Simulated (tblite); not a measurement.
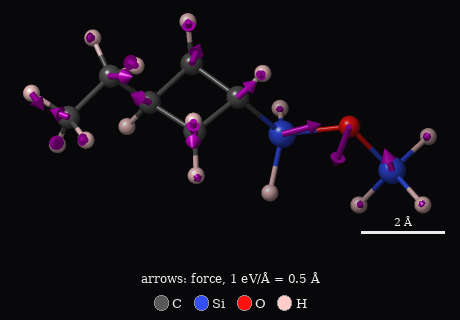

Starting geometry of C$_{6}$H$_{16}$OSi$_{2}$ with the computed forces as purple arrows. The picture is a ball-and-stick view, seen at a tilt.

Method: tblite, GFN2-xTB geometry optimisation, gas phase. 

What follows when this structure is relaxed?

Answer. It isn't relaxed: the largest force vector, on the O atom, is 2.79 eV/Å. The final displacements have little in common with the starting forces (cosine between the two patterns 0.18). The energy falls by 109.4 kJ/mol in 203 geometry steps. The largest move after the best rigid fit is that of an H atom, 2.18 Å. Largest moves by element: H 2.18 Å, O 1.32 Å, Si 1.04 Å, C 0.71 Å. Near-neighbour distances that change, for instance: Si–Si 2.835 → 3.214 Å, O–Si 1.727 → 1.620 Å, C–H 1.138 → 1.093 Å, C–C 1.501 → 1.542 Å. Bond angles that change, for instance: Si–O–Si 110.8° → 166.3°, C–C–C 108.7° → 117.3°, C–C–H 103.2° → 109.5°. Among other motions, torsion angles change about C–Si by about 50°, C–C by about 30°. The run took 3.4 s on 1 thread of Arm Neoverse N1 (shared host).
